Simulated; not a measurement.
A series of calculations on CH7ClFNSi2

## 1. Relaxation

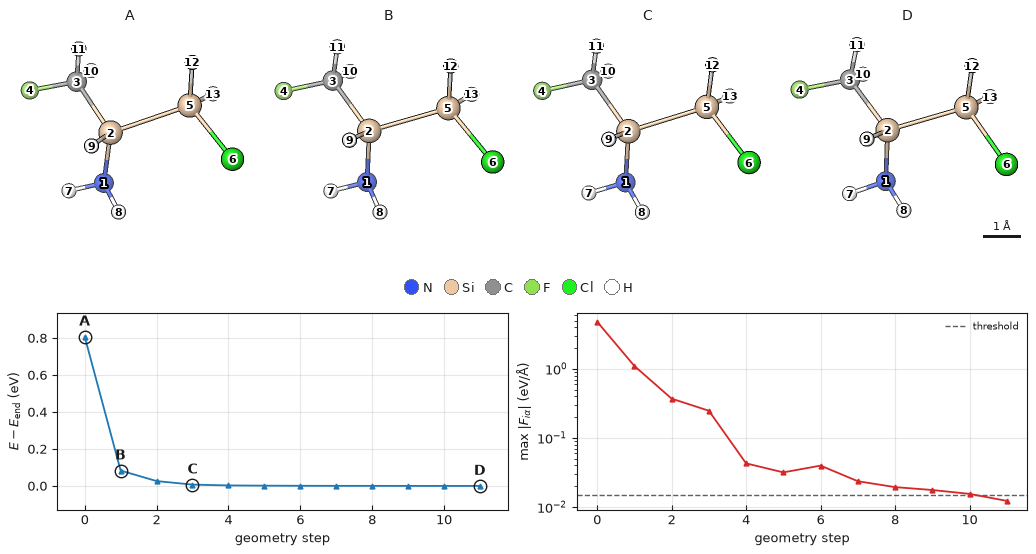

Frames of a relaxation of CH₇ClFNSi₂, marked on the history of the run. A ball-and-stick model, seen at a tilt.

The run was meant to prepare an end point of a later path (torsion) calculation, from a guessed geometry; whether the relaxed structure still is that end point isn't judged here.

The calculation used RKS r2SCAN-D4/STO-3G. (no spin polarisation; force threshold 0.015 eV/Å; at most 40 steps)

> What happens along the run?

H8 moves most after the best rigid fit: 0.29 Å. Largest moves by element: H 0.29 Å, F 0.24 Å, Cl 0.18 Å, N 0.16 Å, C 0.12 Å, Si 0.10 Å. Among the contacts that change: C3–F4 1.323 → 1.414 Å, Si2–C3 1.827 → 1.917 Å, N1–Si2 1.703 → 1.791 Å, N1–H7 0.990 → 1.055 Å. Among the angles between lasting bonds that change: N1–Si2–H9 105.5° → 114.8°, N1–Si2–Si5 115.7° → 107.8°, C3–Si2–Si5 106.2° → 110.8°. Over 11 geometry steps the energy falls by 0.807 eV. Largest force component: 4.8 eV/Å at the start, 0.012 eV/Å at the end. From step 0 to 1: H9 moves most (0.19 Å), energy −0.724 eV. From step 1 to 3: H8 moves most (0.15 Å), energy −0.076 eV. From step 3 to 11: H10 moves most (0.16 Å), energy −0.007 eV.

```
step  E − E(0), eV  largest force component, eV/Å
   0        0.0000                         4.8036
   1       -0.7240                         1.0994
   2       -0.7811                         0.3704
   3       -0.8002                         0.2474
   4       -0.8046                         0.0429
   5       -0.8059                         0.0317
   6       -0.8066                         0.0398
   7       -0.8069                         0.0237
   8       -0.8071                         0.0194
   9       -0.8072                         0.0176
  10       -0.8073                         0.0155
  11       -0.8074                         0.0123
```

Limits of the set-up: STO-3G is a minimal basis, so the numbers are rough.

## 2. Relaxation

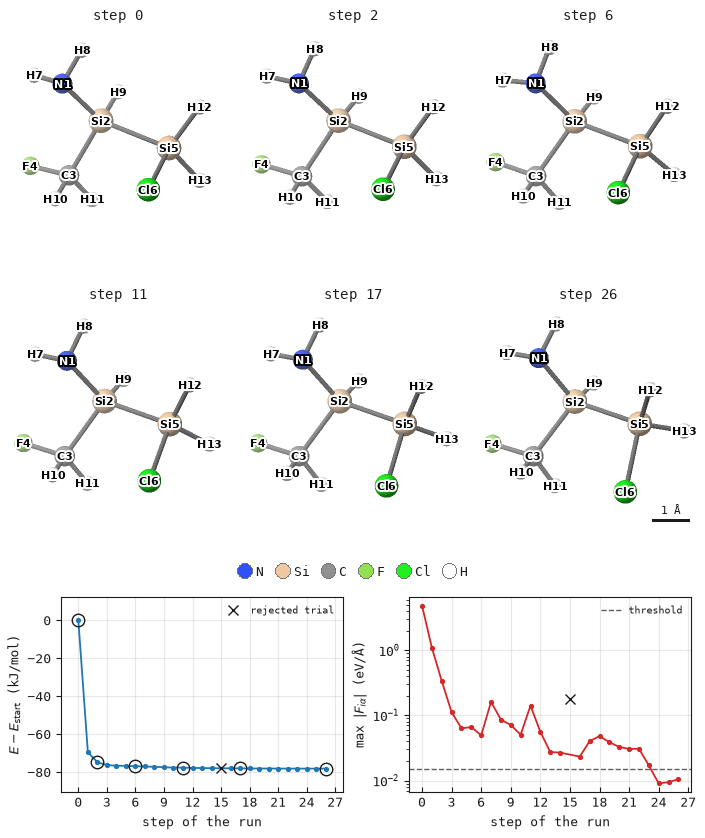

Frames of a relaxation of CH7ClFNSi2, marked on the history of the run. The picture is a ball-and-stick view, seen at a tilt.

The run was meant to prepare an end point of a later path (torsion) calculation, from a guessed geometry; whether the relaxed structure still is that end point isn't judged here.

Level of theory: RKS r2SCAN-D4/STO-3G. Set-up: no spin polarisation; force threshold 0.015 eV/Å; at most 40 steps.

Question: Describe the path.

Answer: After 25 accepted moves (26 points after the start) the energy has fallen by 78.1 kJ/mol. The largest force component goes from 4.8 to 0.01 eV/Å. The line search rejected the trial step at point 15 of the run, counted from 0. The largest move after the best rigid fit is that of Cl6, 0.95 Å. Largest moves by element: Cl 0.95 Å, H 0.88 Å, F 0.24 Å, N 0.22 Å, C 0.21 Å, Si 0.15 Å. Near-neighbour distances that change, for instance: N1–Si2 1.703 → 1.794 Å, C3–F4 1.323 → 1.415 Å, Si2–C3 1.827 → 1.914 Å, N1–H7 0.990 → 1.055 Å. Bond angles that change, for instance: N1–Si2–H9 105.5° → 113.9°, N1–Si2–Si5 115.7° → 108.5°, C3–Si2–Si5 106.2° → 111.1°. Among other motions, groups turn about Si2–Si5 by about 45°. The run took 3 min on 1 thread of Arm Neoverse V1, with other jobs on the host, peak memory 0.21 GiB. From step 0 to 2: H9 moves most (0.23 Å), energy −74.7 kJ/mol. From step 2 to 6: H8 moves most (0.16 Å), energy −2.21 kJ/mol. From step 6 to 11: Cl6 moves most (0.35 Å), energy −0.71 kJ/mol. From step 11 to 17: Cl6 moves most (0.22 Å), energy −0.41 kJ/mol. From step 17 to 26: Cl6 moves most (0.30 Å), energy −0.11 kJ/mol.

| step | E − E(0), kJ/mol | largest force component, eV/Å | note |
| --- | --- | --- | --- |
| 0 | 0.00 | 4.8399 |  |
| 1 | -69.48 | 1.0905 |  |
| 2 | -74.67 | 0.3364 |  |
| 3 | -76.28 | 0.1119 |  |
| 4 | -76.55 | 0.0632 |  |
| 5 | -76.66 | 0.0663 |  |
| 6 | -76.88 | 0.0494 |  |
| 7 | -76.96 | 0.1618 |  |
| 8 | -77.15 | 0.0860 |  |
| 9 | -77.36 | 0.0712 |  |
| 10 | -77.56 | 0.0506 |  |
| 11 | -77.59 | 0.1409 |  |
| 12 | -77.74 | 0.0560 |  |
| 13 | -77.81 | 0.0274 |  |
| 14 | -77.89 | 0.0269 |  |
| 15 | -77.71 | 0.1813 | rejected |
| 16 | -77.93 | 0.0233 |  |
| 17 | -77.99 | 0.0404 |  |
| 18 | -78.01 | 0.0480 |  |
| 19 | -78.04 | 0.0388 |  |
| 20 | -78.07 | 0.0327 |  |
| 21 | -78.08 | 0.0306 |  |
| 22 | -78.09 | 0.0308 |  |
| 23 | -78.09 | 0.0171 |  |
| 24 | -78.10 | 0.0090 |  |
| 25 | -78.10 | 0.0094 |  |
| 26 | -78.10 | 0.0105 |  |

Limits of the set-up: STO-3G is a minimal basis, so the numbers are rough.

## 3. Path

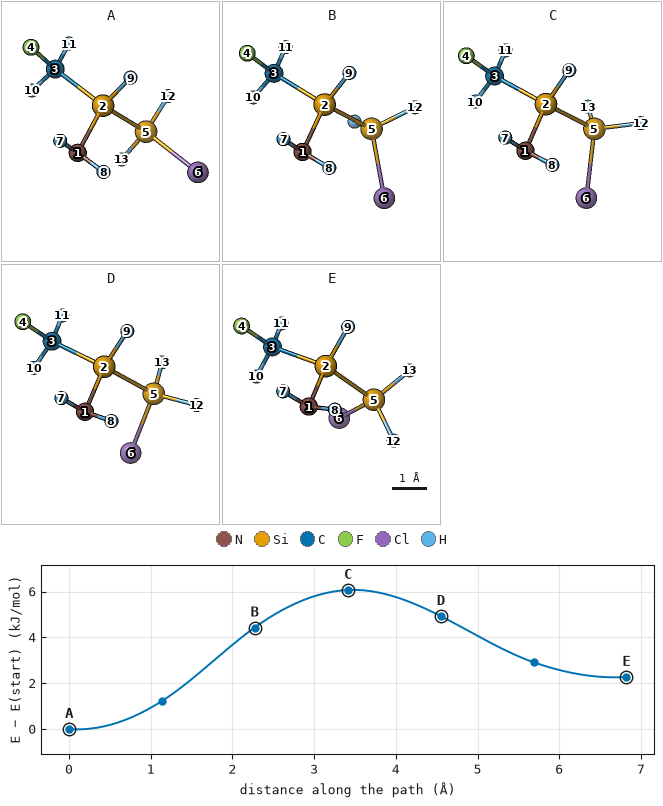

NEB run on CH₇ClFNSi₂. Images are numbered from 0 (start) to 6 (end). Frames A to E are images 0, 2, 3, 4, 6. Style: ball-and-stick. Shown from a free direction.

These are results of RKS r2SCAN-D4/STO-3G, not measurements.

Input
```yaml
crystal:
  periodic: [false, false, false]
  atoms:
    - { symbol: "N", position_ang: [-1.536818, -0.856018, 0.65445] }
    - { symbol: Si, position_ang: [-0.30895, -0.093347, -0.403499] }
    - { symbol: C, position_ang: [1.111805, -1.36423, -0.610094] }
    - { symbol: F, position_ang: [0.744019, -2.474219, -1.405916] }
    - { symbol: Si, position_ang: [0.433997, 1.781939, 0.636275] }
    - { symbol: Cl, position_ang: [-1.17136, 3.146166, 0.86318] }
    - { symbol: H, position_ang: [-1.939364, -1.676342, 0.12758] }
    - { symbol: H, position_ang: [-2.362533, -0.202368, 0.71351] }
    - { symbol: H, position_ang: [-0.782372, 0.255361, -1.738672] }
    - { symbol: H, position_ang: [1.433493, -1.717651, 0.398452] }
    - { symbol: H, position_ang: [2.000308, -0.860202, -1.062424] }
    - { symbol: H, position_ang: [1.447972, 2.483473, -0.12759] }
    - { symbol: H, position_ang: [0.950202, 1.542638, 1.969649] }
basis:
  gaussian: { orbitals: STO-3G }
hamiltonian:
  xc: r2scan
  dispersion: d4
neb:
  order_check: false
  images: 5
  f_tol: 0.05
  max_iterations: 60
  initial_path: idpp
  final_atoms:
    - { symbol: "N", position_ang: [-1.70218596, -0.7906932, 0.46654066] }
    - { symbol: Si, position_ang: [-0.35470945, -0.05205228, -0.45962092] }
    - { symbol: C, position_ang: [1.08347146, -1.31430775, -0.42645577] }
    - { symbol: F, position_ang: [0.7470078, -2.54162678, -1.04403684] }
    - { symbol: Si, position_ang: [0.23932434, 1.89340143, 0.55611391] }
    - { symbol: Cl, position_ang: [1.95905507, 1.58246121, 1.75207637] }
    - { symbol: H, position_ang: [-1.85923326, -1.75012497, 0.05600389] }
    - { symbol: H, position_ang: [-2.59231648, -0.29006215, 0.20162195] }
    - { symbol: H, position_ang: [-0.68455512, 0.2399905, -1.85143412] }
    - { symbol: H, position_ang: [1.38082022, -1.49408532, 0.63391054] }
    - { symbol: H, position_ang: [1.97802297, -0.87237035, -0.92723755] }
    - { symbol: H, position_ang: [-0.77929296, 2.42085968, 1.44421276] }
    - { symbol: H, position_ang: [0.60499037, 2.93380998, -0.3867939] }
```

Command:
```bash
dft run input.yaml --threads 1 --pin off --max-ram 2048MiB --backend cpu --events-out ev --progress --plain --runs-dir out
```

What happens along the path, and what is the barrier?

Answer. Forward barrier 6.1 kJ/mol, backward barrier 3.8 kJ/mol, with image 3 at the top; the reaction energy is +2.3 kJ/mol. The motion is a rotation about the Si2–Si5 bond by about 160°. No bond forms or breaks between the ends. Among the angles between lasting bonds that change up to the highest image: Si2–Si5–Cl6 109.5° → 111.6°. The band converged in 5 iterations. The largest component of the band force went from 0.96 to 0.038 eV/Å. The climbing image converged on the top of the path. Its vibrational analysis gives one imaginary mode (34i cm⁻¹), as a transition state must have.

Limits of the set-up: STO-3G is a minimal basis, so the numbers are rough.

The run took 2.6 min on 1 thread of Arm Neoverse V1 (shared host), peak memory 0.14 GiB.
